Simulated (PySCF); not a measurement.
Run report: SiH3F, geometry relaxation

SiH3F, computed with RKS PBE0-D4/def2-TZVP, density fitting (PySCF 2.14.0).

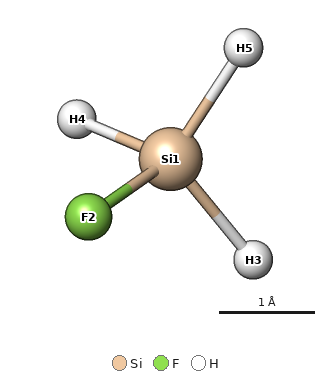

Figure 1. The input geometry (ball-and-stick view, seen at a tilt; atoms are numbered from 1 in the order of the input). Bond lengths as drawn: F–Si 1.61 Å and H–Si 1.48 to 1.49 Å.

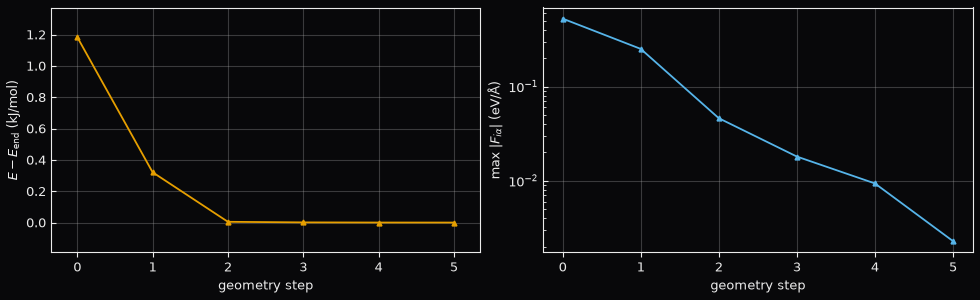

Figure 2. Progress of the relaxation, step by step (the first geometry is step 0 here and step 1 in the log).

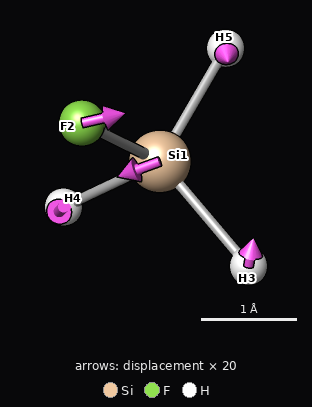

Figure 3. The starting structure with the displacements as pink arrows, magnified 20 times (ball-and-stick view, seen at a tilt). The two geometries are laid on each other by the best rigid fit. After 5 geometry steps the energy has fallen by 1.18 kJ/mol. The largest force component goes from 0.53 to 0.0023 eV/Å. The largest move after the best rigid fit is that of Si1, 0.026 Å. By element the largest moves are Si 0.026 Å, F 0.025 Å, H 0.023 Å. Among the contacts that change: Si1–F2 1.611 → 1.600 Å. Among the angles that change: F2–Si1–H4 105.7° → 108.3°, H3–Si1–H5 112.6° → 110.6°. (Atoms are counted from 1 in the order of the input.)

The input and output of the run follow.

### The input
```python
import json, numpy as np
from pyscf import gto, scf, dft, mp, cc
EV, BOHR = 27.211386245988, 0.529177210903
mol = gto.M(atom="""
Si -0.856333 1.352985 -0.986227
F -1.528785 -0.083952 -1.266160
H 0.616324 1.224155 -1.052873
H -1.324191 2.236854 -2.084539
H -1.322621 1.875037 0.314637
""", basis="def2-tzvp", charge=0, spin=0, max_memory=8670, verbose=0)
def mean_field(mol, dm=None):
    mf = dft.RKS(mol, xc="pbe0").density_fit()
    mf.conv_tol = 1e-9; mf.grids.level = 4
    mf.kernel(dm0=dm)
    if not mf.converged: mf = mf.newton().run(mf.mo_coeff, mf.mo_occ)
    assert mf.converged
    return mf
def d4(mol):
    from pyscf.dispersion.dftd4 import DFTD4Dispersion
    real = gto.M(atom=[(mol.atom_pure_symbol(i), mol.atom_coord(i)) for i in range(5)], unit='B', charge=mol.charge, spin=None, basis='def2-svp', verbose=0)
    r = DFTD4Dispersion(real, xc="pbe0", atm=True).get_dispersion(grad=True); return r["energy"], r["gradient"]
def energy_and_gradient(mol, dm=None):
    mf = mean_field(mol, dm); e, g = d4(mol)
    return mf, (mf.e_tot + e) * EV, (mf.nuc_grad_method().kernel()[:5] + g) * EV / BOHR
out = {}
# rational-function steps on a BFGS-updated Hessian; the first Hessian (eV/A^2) comes from GFN2-xTB
H = np.load("h0.npy"); x = mol.atom_coords(unit="A").ravel(); dm = old = None; trust = 0.2; steps = []
for it in range(90):
    mol.set_geom_(x.reshape(-1, 3), unit="A"); mf, e, g = energy_and_gradient(mol, dm); g = g.ravel(); dm = mf.make_rdm1()
    print(f"relax step {it + 1}: E = {e:.6f} eV, largest force component {abs(g).max():.4f} eV/A", flush=True); steps.append([e, x.reshape(-1, 3).tolist(), (-g).reshape(-1, 3).tolist()])
    if abs(g).max() < 0.008: out['converged'] = True; break
    if old is not None:
        s, z = x - old[0], g - old[1]
        if s @ z > 1e-8: H = H + np.outer(z, z) / (s @ z) - np.outer(H @ s, H @ s) / (s @ H @ s)
        trust = max(0.03, trust / 2) if e > old[2] + 1e-4 else min(0.35, trust * 1.3)
    w, V = np.linalg.eigh(H); w = np.maximum(abs(w), 0.08); f = V.T @ g; M = np.diag(np.append(w, 0.0)); M[-1, :-1] = M[:-1, -1] = f
    dx = V @ (-f / (w - np.linalg.eigvalsh(M)[0])); big = np.linalg.norm(dx.reshape(-1, 3), axis=1).max(); dx *= min(1, trust / big)
    old = (x, g, e); x = x + dx
out.update(energy=e, forces=steps[-1][2], positions=steps[-1][1], steps=steps)
out['s2'] = mf.spin_square()[0]; out['nelec'] = mol.nelec
print(f"Total energy {out['energy']:.6f} eV, <S^2> {out['s2']:.4f}")
json.dump(out, open("out.json", "w"), default=float)
```

Launch command:
```bash
OMP_NUM_THREADS=4 python run.py
```

### What the program printed
```
relax step 1: E = -10640.177168 eV, largest force component 0.5260 eV/A
relax step 2: E = -10640.186106 eV, largest force component 0.2509 eV/A
relax step 3: E = -10640.189384 eV, largest force component 0.0461 eV/A
relax step 4: E = -10640.189423 eV, largest force component 0.0181 eV/A
relax step 5: E = -10640.189432 eV, largest force component 0.0094 eV/A
relax step 6: E = -10640.189434 eV, largest force component 0.0023 eV/A
Total energy -10640.189434 eV, <S^2> 0.0000
```

### Trajectory as extended XYZ (Å, eV, eV/Å), 6 frames, from step=1 to step=6
```
5
Properties=species:S:1:pos:R:3:forces:R:3 step=1 energy=-10640.17717
Si   -0.8563    1.3530   -0.9862   -0.3186  -0.1699  -0.5260
F    -1.5288   -0.0840   -1.2662    0.2168   0.2495   0.2196
H     0.6163    1.2242   -1.0529    0.0228  -0.0627   0.1162
H    -1.3242    2.2369   -2.0845    0.0456   0.0482   0.0784
H    -1.3226    1.8750    0.3146    0.0356  -0.0652   0.1115
5
Properties=species:S:1:pos:R:3:forces:R:3 step=2 energy=-10640.18611
Si   -0.8678    1.3618   -1.0210    0.1107  -0.0780   0.2509
F    -1.4989   -0.0930   -1.2312   -0.0482   0.0239  -0.1056
H     0.6082    1.2167   -1.0371   -0.0189   0.0399  -0.0451
H    -1.3229    2.2711   -2.0957   -0.0377  -0.0300  -0.0510
H    -1.3146    1.8486    0.3076   -0.0048   0.0444  -0.0514
5
Properties=species:S:1:pos:R:3:forces:R:3 step=3 energy=-10640.18938
Si   -0.8612    1.3572   -1.0129    0.0220   0.0461   0.0108
F    -1.5014   -0.0865   -1.2605   -0.0159  -0.0382  -0.0030
H     0.6144    1.2240   -1.0369   -0.0006  -0.0015  -0.0050
H    -1.3215    2.2616   -2.0927    0.0019   0.0007  -0.0001
H    -1.3148    1.8514    0.3087   -0.0051  -0.0058  -0.0038
5
Properties=species:S:1:pos:R:3:forces:R:3 step=4 energy=-10640.18942
Si   -0.8554    1.3616   -1.0150   -0.0125  -0.0181  -0.0089
F    -1.4853   -0.0886   -1.2635    0.0096   0.0174   0.0020
H     0.6210    1.2383   -1.0399    0.0013   0.0008   0.0038
H    -1.3207    2.2626   -2.0954    0.0001   0.0007   0.0009
H    -1.3176    1.8495    0.3056    0.0036   0.0009   0.0012
5
Properties=species:S:1:pos:R:3:forces:R:3 step=5 energy=-10640.18943
Si   -0.8517    1.3649   -1.0172   -0.0035  -0.0079  -0.0024
F    -1.4784   -0.0852   -1.2723    0.0048   0.0094   0.0008
H     0.6251    1.2443   -1.0387   -0.0012   0.0010   0.0014
H    -1.3163    2.2693   -2.0951    0.0002  -0.0001   0.0011
H    -1.3168    1.8473    0.3046    0.0017  -0.0003  -0.0017
5
Properties=species:S:1:pos:R:3:forces:R:3 step=6 energy=-10640.18943
Si   -0.8465    1.3705   -1.0190    0.0016   0.0023   0.0021
F    -1.4692   -0.0799   -1.2799   -0.0001  -0.0013  -0.0010
H     0.6305    1.2534   -1.0376    0.0001   0.0008  -0.0006
H    -1.3114    2.2774   -2.0946    0.0004   0.0005  -0.0002
H    -1.3146    1.8476    0.3035   -0.0001   0.0000  -0.0007
```

### Results in brief

```json
{"quantity": "outcome", "value": "converged"}
{"quantity": "total energy", "value": "−10640.1894 eV"}
{"quantity": "largest force (length of the vector) at the end", "value": "0.004 eV/Å"}
{"quantity": "hardware", "value": "4 threads of Arm Neoverse V1, 23 GiB of memory available, shared host"}
{"quantity": "wall time", "value": "12 s (CPU time 38 s)"}
{"quantity": "peak memory", "value": "0.84 GiB"}
```
